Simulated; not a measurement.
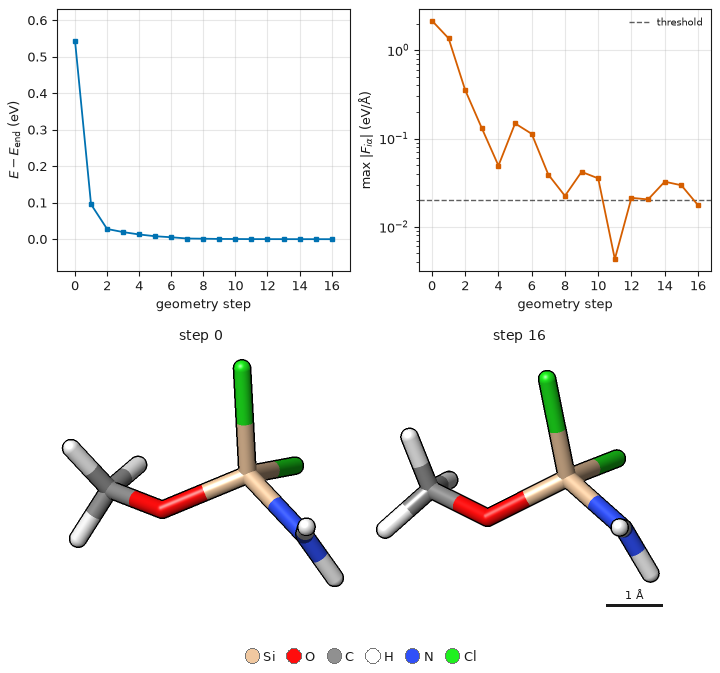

First and last geometry of a relaxation of CH$_{5}$Cl$_{2}$NOSi, with the history of the run. A stick model, seen at a tilt.

The run prepares the start of a later molecular dynamics calculation, from a guessed geometry.

Method: RKS PBE0-D4/def2-SVP. (no spin polarisation; force threshold 0.02 eV/Å; at most 40 steps)

Q: Did the run converge, and what did it change?

A: It converged. The energy falls by 0.545 eV in 16 geometry steps. Largest force component: 2.2 eV/Å at the start, 0.018 eV/Å at the end. The forces were under the threshold at step 11 (counted from 0), but the run went on from there. The atom that moves furthest after the best rigid fit is an H atom (0.42 Å). Largest moves by element: H 0.42 Å, Cl 0.31 Å, O 0.26 Å, N 0.13 Å, Si 0.07 Å, C 0.06 Å. Among the contacts that change: N–Si 1.820 → 1.689 Å, Cl–Si 2.128 → 2.060 Å, H–N 1.060 → 1.012 Å, O–Si 1.680 → 1.641 Å. Bond angles that change, for instance: H–N–H 120.0° → 113.5°, O–Si–N 109.5° → 113.8°. Among other motions, groups turn about C–O by about 35°. The run took 91 s on 2 threads of Arm Neoverse V1, on a shared host, peak memory 0.28 GiB.
